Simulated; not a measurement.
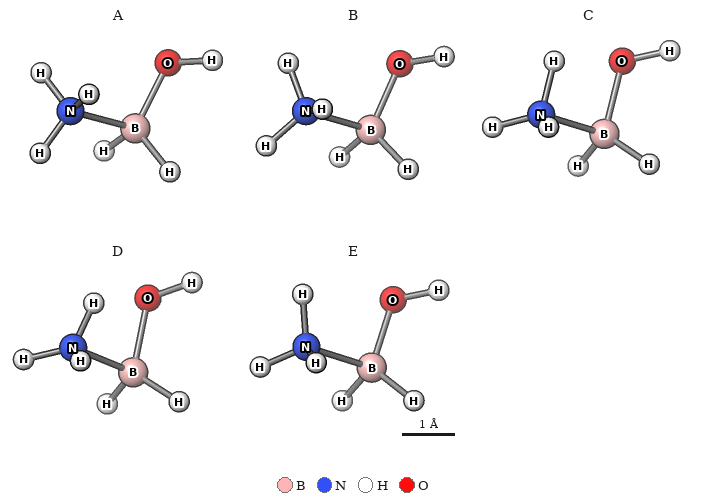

5 geometries from one relaxation of BNH6O (started from a transition state, displaced along its imaginary mode), in shuffled order. The picture is a ball-and-stick view, seen at a tilt.

All numbers below come from RKS PBE0-D4/def2-TZVP. (force threshold 0.005 eV/Å; at most 200 steps)

Put them in the order of the run, from the start to the converged end.

D, C, E, B, A. They are steps 0, 2, 6, 11, 21, at +71.2 kJ/mol, +29.1 kJ/mol, +7.22 kJ/mol, +2.29 kJ/mol relative to the last. After 16 accepted moves (21 points after the start) the energy has fallen by 71.2 kJ/mol. The largest force component goes from 2.8 to 0.0043 eV/Å. The line search rejected the trial steps at points 5, 9, 12, 16, 18 of the run, counted from 0. The atom that moves furthest after the best rigid fit is an H atom (1.03 Å). By element the largest moves are H 1.03 Å, O 0.39 Å, B 0.17 Å, N 0.07 Å. Near-neighbour distances that change, for instance: H–O 1.473 → 2.622 Å, B–O 1.498 → 1.435 Å, B–N 1.633 → 1.680 Å, B–H 1.208 → 1.218 Å. Bond angles that change, for instance: B–N–H 75.4° → 108.1°, N–B–O 89.9° → 105.0°, H–N–H 119.0° → 108.0°. Among other motions, groups turn about B–N by about 60°. Cost: 35 s on 2 threads of Arm Neoverse V2, with other jobs on the host.
